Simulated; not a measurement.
## Single-point calculation of C3H4F2

The run: single-point calculation of C3H4F2, SMILES FC1(F)CC1. Method and program: PBE0/cc-pVDZ, RKS.

The geometry comes from this level: PBE0-D4/def2-TZVP.

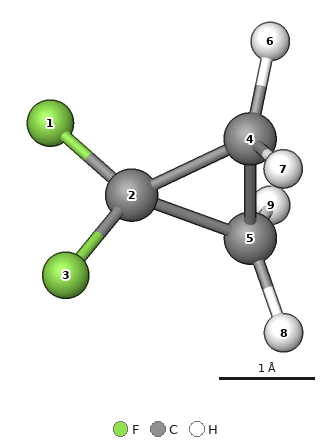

Fig. 1: The structure as given in the input (ball-and-stick view, seen at a tilt; atoms are numbered from 1 in the order of the input). Bond lengths as drawn: C–C 1.47 to 1.54 Å, C–F 1.34 Å and C–H 1.08 Å.

### Input
```yaml
crystal:
  periodic: [false, false, false]
  atoms:
    - symbol: F
      position_ang: [1.653500, -0.826400, 0.516900]
    - symbol: C
      position_ang: [0.571500, -0.513600, -0.214600]
    - symbol: F
      position_ang: [0.598200, -1.204400, -1.366000]
    - symbol: C
      position_ang: [0.068600, 0.866300, -0.209800]
    - symbol: C
      position_ang: [-0.712600, -0.275800, 0.457400]
    - symbol: H
      position_ang: [0.564000, 1.577900, 0.437800]
    - symbol: H
      position_ang: [-0.320000, 1.261000, -1.139500]
    - symbol: H
      position_ang: [-1.609500, -0.624100, -0.038100]
    - symbol: H
      position_ang: [-0.725300, -0.307300, 1.539100]
basis:
  gaussian:
    orbitals: cc-pVDZ
hamiltonian:
  xc: pbe0
accuracy: high
output: {orbitals: {seedname: orbitals}}
```

Hardware: 1 thread of Arm Neoverse V2, 24 GiB of memory available, shared host.

Run as:
```bash
dft run input.yaml --threads 1 --pin off --max-ram 2610MiB --events-out events.jsonl --progress --plain --runs-dir runs
```

### What the program printed
```
Functional definition: PBE0
  name "PBE0"
  parameter a = 0.25
  parameter kappa = 0.804
  parameter beta = 0.06672455060314922
  exchange = (1 - a)*pbe_x(kappa = kappa, mu = beta*pi^2/3) + a*exact_x
  correlation = pbe_c(beta = beta)
2106 factors; integrals over basis functions are off by at most 3.1e-9 eV
mean field evaluation 1: about -8595.9188 eV, gradient 4.4e1 eV
mean field evaluation 2: about -8595.5246 eV, gradient 4.5e1 eV
mean field evaluation 4: about -8600.1286 eV, gradient 1.3e0 eV
mean field evaluation 8: about -8600.3863 eV, gradient 2.9e-1 eV
mean field evaluation 16: about -8600.3864 eV, gradient 1.1e-5 eV
mean field -8600.38643321 eV, -316.0583718692 hartree, gradient 8.2e-8 eV, S^2 0.000000; 0 other end points of the search recorded, 0 dependent functions left out
reference -8600.38643503 eV, -316.0583719361 hartree; 20, 20 occupied and 70, 70 virtual orbitals, 2106 factors
Total energy: -8600.38643503 eV, -316.0583719361 hartree
```

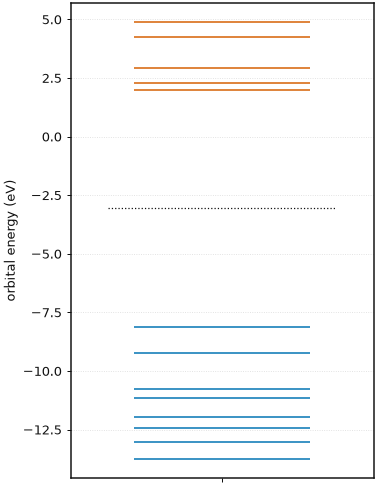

Fig. 2: Orbital energies near the frontier; the dotted line parts filled from empty levels, and levels within 0.02 eV of each other stand side by side. Highest filled −8.10 eV, lowest empty 2.00 eV, 10.10 eV apart.

### Results in brief

```csv
quantity,value
outcome,converged
total energy,−316.058372 hartree
basis functions,90
SCF solution under orbital rotations,stable
HOMO,−8.10 eV
LUMO,2.00 eV
wall time,7.2 s
peak memory,0.3 GiB
```
